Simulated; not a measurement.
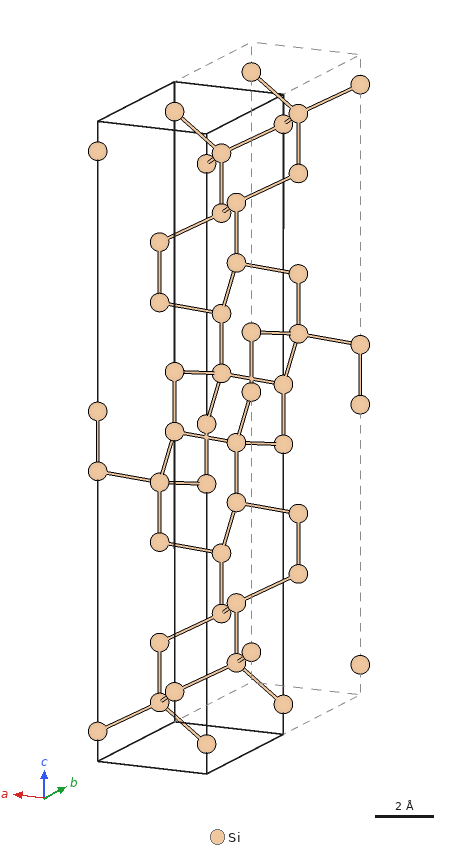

A ball-and-stick rendering, viewed from a general direction. A block of 1×2×1 cells is shown, with one conventional unit cell in solid outline.

Si, space group P6_3/mmc (No. 194), a = 3.86 Å, b = 3.86 Å, c = 25.30 Å, α = 90.00°, β = 90.00°, γ = 120.00°.

Electronic-structure method: unnamed code, DFT PBE, scalar-relativistic, plane waves, PAW. Parameters: an energy cutoff of 420 eV, the zone sampled with 12×12×1 points, Gaussian smearing of 0.02 eV, no spin polarisation.

**What does the calculation say: metal or gapped?**

A semiconductor at this level, with a gap of 0.64 eV on the k-mesh (the true edges may lie between mesh points, so the gap can be somewhat smaller).

The cell started as a structure type filled with this element by a generator (whether the element takes this form wasn't checked). Earlier steps of the study may have refined or changed the cell and positions. It went into a calculation with the program.

Cost: the run behind this (16 atoms in its input) needed 36 s of wall time on one thread of Arm Neoverse V2, with a peak memory of 0.57 GiB. The host was shared, so the time is rough. The program was a development build.
